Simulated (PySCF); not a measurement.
## Geometry relaxation of CH7OSi2

System: CH7OSi2, multiplicity 2.
Method: PBE0-D3(BJ)/def2-SVP geometry optimisation, gas phase (PySCF 2.14.0).

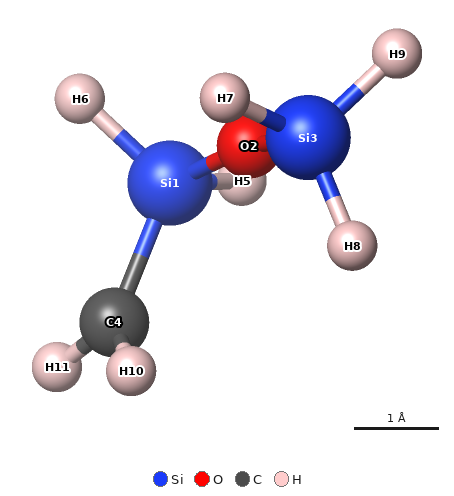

**Figure 1.** The structure as given in the input (ball-and-stick view, seen at a tilt; atoms are numbered from 1 in the order of the input).

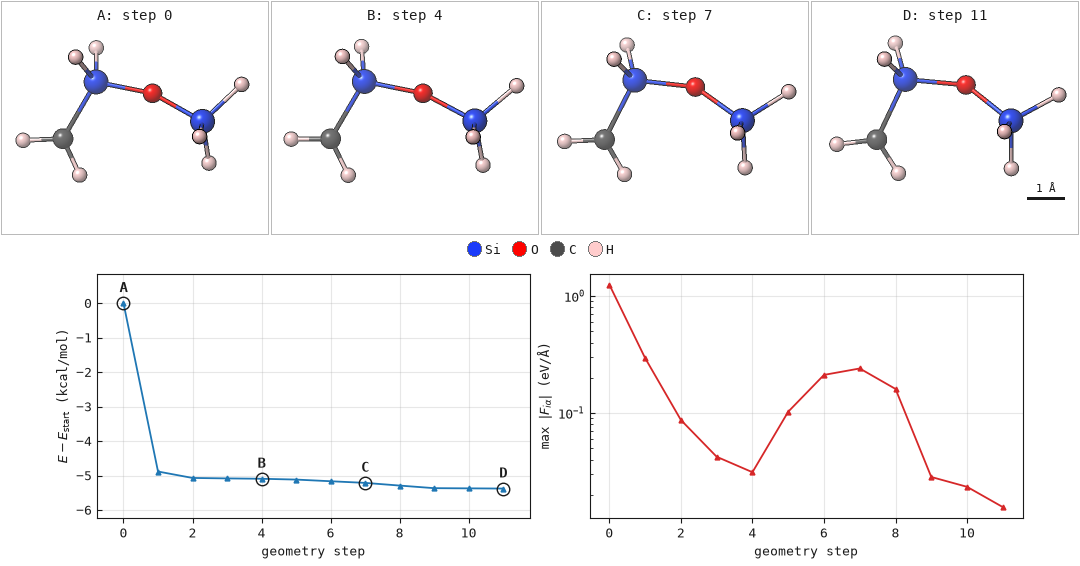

**Figure 2.** Frames of the relaxation (ball-and-stick view, seen at a tilt) above the curves, on which the letters mark them (steps are counted from 0).

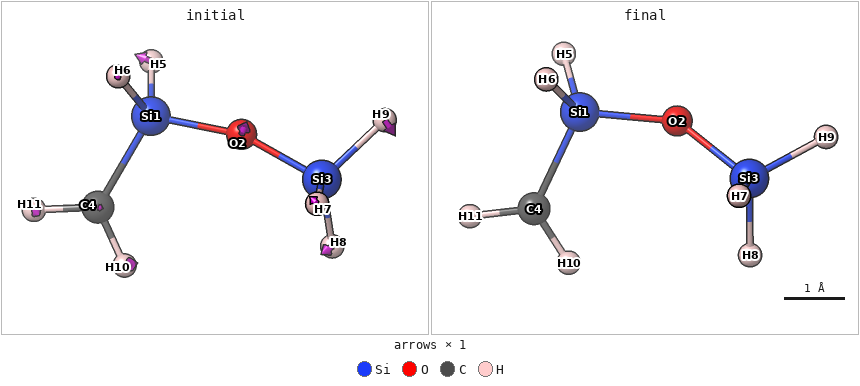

**Figure 3.** Before (left) and after (right) the relaxation, at one scale (ball-and-stick view, seen at a tilt). The pink arrows give the displacements, at true length. After 11 geometry steps the energy has fallen by 5.38 kcal/mol. Largest force component: 1.3 eV/Å at the start, 0.016 eV/Å at the end. The atom that moves furthest after the best rigid fit is H9 (0.35 Å). Largest moves by element: H 0.35 Å, O 0.30 Å, C 0.11 Å, Si 0.07 Å. Distances before and after: Si1–O2 1.591 → 1.660 Å, Si3–H8 1.442 → 1.496 Å, O2–Si3 1.602 → 1.655 Å, Si1–C4 1.820 → 1.846 Å. Among the angles that change: Si1–O2–Si3 162.2° → 144.5°, H7–Si3–H8 111.8° → 108.5°, H10–C4–H11 111.7° → 114.7°. (Atoms are counted from 1 in the order of the input.)

These pictures come from the run below.

### Input
```
{"job": {"xc": "PBE0", "basis": "def2-SVP", "d3": "d3bj", "grid": 2, "kind": "geom", "shake": 0.01}, "charge": 0, "multiplicity": 2}
Si    -0.434738     1.183510    -0.144134
O      0.782206     0.165548    -0.026476
Si     1.643251    -1.158154     0.245719
C     -2.014132     0.282054    -0.225166
H     -0.184171     1.952011    -1.390519
H     -0.374914     2.076043     1.035052
H      1.621659    -1.436807     1.689661
H      1.093731    -2.250200    -0.518483
H      3.008788    -0.816743    -0.180708
H     -2.102553    -0.796818    -0.162700
H     -3.006439     0.771056    -0.311948
```

The first line tells a small driver script what to run in PySCF; the rest is the geometry in Å.

Launch command:
```bash
OMP_NUM_THREADS=1 python <driver script> task.json out
```

### Output
```
step   0  E = -695.87961525  max force = 0.024355
step   1  E = -695.88739877  max force = 0.005739
step   2  E = -695.88769553  max force = 0.001696
step   3  E = -695.88771676  max force = 0.000822
step   4  E = -695.88773321  max force = 0.000607
step   5  E = -695.88777064  max force = 0.001994
step   6  E = -695.88784748  max force = 0.004120
step   7  E = -695.88792337  max force = 0.004675
step   8  E = -695.88804754  max force = 0.003125
step   9  E = -695.88816780  max force = 0.000552
step  10  E = -695.88817676  max force = 0.000454
step  11  E = -695.88818597  max force = 0.000305
optimisation converged
```

### Trajectory as extended XYZ (Å, eV, eV/Å), 9 of the 12 frames kept, from step=0 to step=11
```
11
Properties=species:S:1:pos:R:3:forces:R:3 step=0 energy=-18935.84883
Si   -0.4347    1.1835   -0.1441   -0.9717   1.2524  -0.3203
O     0.7822    0.1656   -0.0265    0.6187  -0.1487  -0.0863
Si    1.6433   -1.1582    0.2457    0.9761  -0.0975   0.4909
C    -2.0141    0.2821   -0.2252   -1.1159   0.3521  -0.0399
H    -0.1842    1.9520   -1.3905   -0.1827   0.3140  -0.1220
H    -0.3749    2.0760    1.0351   -0.1557   0.3298   0.1887
H     1.6217   -1.4368    1.6897    0.0564  -0.3122   0.4264
H     1.0937   -2.2502   -0.5185   -0.2853  -0.9288  -0.4753
H     3.0088   -0.8167   -0.1807    0.4998  -0.2333  -0.0984
H    -2.1025   -0.7968   -0.1627    0.1175  -0.4658   0.0195
H    -3.0064    0.7711   -0.3120    0.4428  -0.0620   0.0166
11
Properties=species:S:1:pos:R:3:forces:R:3 step=1 energy=-18936.06063
Si   -0.4985    1.1910   -0.1916   -0.1222   0.2434   0.0521
O     0.7441    0.1142   -0.0616    0.1588  -0.0081  -0.0234
Si    1.6646   -1.2232    0.2279   -0.0065  -0.0705   0.0399
C    -2.1104    0.3078   -0.2585    0.0559  -0.2951   0.0058
H    -0.3269    2.0385   -1.4168    0.0875  -0.1023   0.0177
H    -0.4924    2.1332    0.9782    0.0788  -0.0921  -0.0191
H     1.6574   -1.5670    1.6847   -0.0037   0.0695  -0.0370
H     1.1263   -2.3939   -0.5256   -0.0452  -0.0084  -0.0319
H     3.0753   -0.9968   -0.2108   -0.0731   0.0830   0.0162
H    -2.1870   -0.7860   -0.2056    0.0079   0.0542  -0.0045
H    -3.0683    0.8217   -0.3502   -0.1382   0.1264  -0.0159
11
Properties=species:S:1:pos:R:3:forces:R:3 step=3 energy=-18936.06929
Si   -0.5009    1.1898   -0.1861   -0.0258   0.0188   0.0121
O     0.7467    0.1167   -0.0645    0.0423   0.0039  -0.0272
Si    1.6585   -1.2225    0.2264   -0.0172  -0.0052   0.0041
C    -2.1150    0.2994   -0.2590   -0.0087   0.0014  -0.0005
H    -0.3002    2.0175   -1.4157   -0.0021  -0.0034  -0.0056
H    -0.4670    2.1138    0.9914   -0.0057  -0.0051   0.0070
H     1.6557   -1.5448    1.6852    0.0053  -0.0028   0.0033
H     1.1120   -2.3926   -0.5263   -0.0015  -0.0007   0.0071
H     3.0594   -0.9689   -0.2176    0.0037  -0.0027   0.0007
H    -2.1916   -0.7927   -0.2117   -0.0034  -0.0028  -0.0026
H    -3.0736    0.8237   -0.3518    0.0132  -0.0015   0.0015
11
Properties=species:S:1:pos:R:3:forces:R:3 step=4 energy=-18936.06974
Si   -0.5009    1.1911   -0.1853    0.0025  -0.0282   0.0070
O     0.7518    0.1212   -0.0702    0.0122   0.0239  -0.0312
Si    1.6572   -1.2211    0.2253   -0.0069  -0.0002   0.0155
C    -2.1136    0.2970   -0.2594    0.0208   0.0094   0.0037
H    -0.3038    2.0190   -1.4154   -0.0048   0.0084   0.0041
H    -0.4658    2.1084    0.9970   -0.0098   0.0059   0.0012
H     1.6559   -1.5377    1.6857    0.0013  -0.0039   0.0002
H     1.1045   -2.3919   -0.5216    0.0006  -0.0020   0.0050
H     3.0592   -0.9737   -0.2193   -0.0009  -0.0083  -0.0035
H    -2.1890   -0.7953   -0.2181   -0.0070  -0.0037  -0.0027
H    -3.0712    0.8225   -0.3485   -0.0080  -0.0014   0.0006
11
Properties=species:S:1:pos:R:3:forces:R:3 step=6 energy=-18936.07284
Si   -0.4904    1.2042   -0.1833    0.1048  -0.2118  -0.0159
O     0.8130    0.1781   -0.1434   -0.1388   0.1392  -0.0497
Si    1.6352   -1.2030    0.2148    0.0509  -0.0261   0.0848
C    -2.0783    0.2635   -0.2600    0.1136   0.0508   0.0135
H    -0.3525    2.0662   -1.3968    0.0075   0.0573   0.0439
H    -0.4584    2.0627    1.0414   -0.0124   0.0541  -0.0227
H     1.6316   -1.4545    1.6895   -0.0205   0.0020  -0.0137
H     1.0072   -2.3735   -0.4699    0.0080  -0.0082  -0.0107
H     3.0490   -1.0548   -0.2371   -0.0226  -0.0186  -0.0298
H    -2.1297   -0.8303   -0.2864   -0.0280  -0.0082  -0.0026
H    -3.0427    0.7810   -0.2984   -0.0626  -0.0306   0.0027
11
Properties=species:S:1:pos:R:3:forces:R:3 step=7 energy=-18936.07491
Si   -0.4744    1.2140   -0.1833    0.1305  -0.2404  -0.0425
O     0.8704    0.2347   -0.2157   -0.2013   0.1659  -0.0355
Si    1.6053   -1.1801    0.2052    0.0915  -0.0596   0.1174
C    -2.0330    0.2245   -0.2604    0.1436   0.0679   0.0116
H    -0.3936    2.1173   -1.3709    0.0139   0.0729   0.0598
H    -0.4454    2.0213    1.0756   -0.0123   0.0720  -0.0299
H     1.5949   -1.3686    1.6901   -0.0289   0.0099  -0.0199
H     0.9018   -2.3399   -0.4223    0.0112  -0.0101  -0.0206
H     3.0241   -1.1369   -0.2520   -0.0325  -0.0205  -0.0427
H    -2.0566   -0.8667   -0.3505   -0.0340  -0.0105  -0.0033
H    -3.0093    0.7198   -0.2455   -0.0817  -0.0477   0.0057
11
Properties=species:S:1:pos:R:3:forces:R:3 step=8 energy=-18936.07829
Si   -0.4646    1.2194   -0.1848    0.0940  -0.1607  -0.0377
O     0.8943    0.2616   -0.2484   -0.1448   0.1030  -0.0174
Si    1.5876   -1.1684    0.2018    0.0704  -0.0493   0.0914
C    -2.0049    0.2028   -0.2601    0.0975   0.0530   0.0040
H    -0.4099    2.1495   -1.3529    0.0147   0.0517   0.0460
H    -0.4398    2.0117    1.0845   -0.0079   0.0512  -0.0230
H     1.5687   -1.3276    1.6896   -0.0207   0.0130  -0.0154
H     0.8500   -2.3194   -0.4033    0.0075  -0.0047  -0.0181
H     3.0050   -1.1783   -0.2596   -0.0267  -0.0103  -0.0347
H    -2.0096   -0.8862   -0.3784   -0.0231  -0.0059  -0.0036
H    -2.9925    0.6745   -0.2181   -0.0607  -0.0411   0.0084
11
Properties=species:S:1:pos:R:3:forces:R:3 step=10 energy=-18936.08181
Si   -0.4554    1.2261   -0.1876   -0.0093   0.0207   0.0000
O     0.9062    0.2802   -0.2714   -0.0017  -0.0234   0.0051
Si    1.5694   -1.1612    0.2019    0.0054   0.0051   0.0002
C    -1.9772    0.1844   -0.2611   -0.0045   0.0040  -0.0066
H    -0.4134    2.1890   -1.3294    0.0077  -0.0022  -0.0017
H    -0.4366    2.0181    1.0833   -0.0023  -0.0033   0.0016
H     1.5393   -1.2936    1.6907    0.0036   0.0034   0.0006
H     0.8083   -2.3039   -0.3913   -0.0011   0.0011   0.0014
H     2.9804   -1.2114   -0.2723    0.0006  -0.0001  -0.0030
H    -1.9535   -0.9019   -0.4052   -0.0004   0.0003  -0.0073
H    -2.9832    0.6139   -0.1874    0.0021  -0.0055   0.0097
11
Properties=species:S:1:pos:R:3:forces:R:3 step=11 energy=-18936.08205
Si   -0.4573    1.2254   -0.1868   -0.0008   0.0040  -0.0041
O     0.9022    0.2762   -0.2682   -0.0152  -0.0098   0.0014
Si    1.5716   -1.1623    0.2028    0.0157   0.0018   0.0030
C    -1.9820    0.1874   -0.2633    0.0099   0.0035  -0.0028
H    -0.4089    2.1861   -1.3301    0.0033   0.0042   0.0030
H    -0.4373    2.0154    1.0851   -0.0068   0.0040   0.0000
H     1.5474   -1.2949    1.6918    0.0011   0.0015   0.0001
H     0.8129   -2.3072   -0.3889   -0.0001  -0.0014   0.0025
H     2.9817   -1.2057   -0.2752   -0.0016  -0.0050  -0.0033
H    -1.9589   -0.8984   -0.4116   -0.0030   0.0001  -0.0084
H    -2.9873    0.6172   -0.1852   -0.0025  -0.0029   0.0086
```

### Summary

- outcome: converged
- total energy: −695.888186 hartree
- ⟨S²⟩: 0.754
- dipole moment: 1.05 D
- point group: C1
- hardware: 1 CPU thread, shared host
- wall time: 86 s
- peak memory: 0.5 GiB

Hardware: one thread of Arm Neoverse V1. The machine was shared with other jobs.
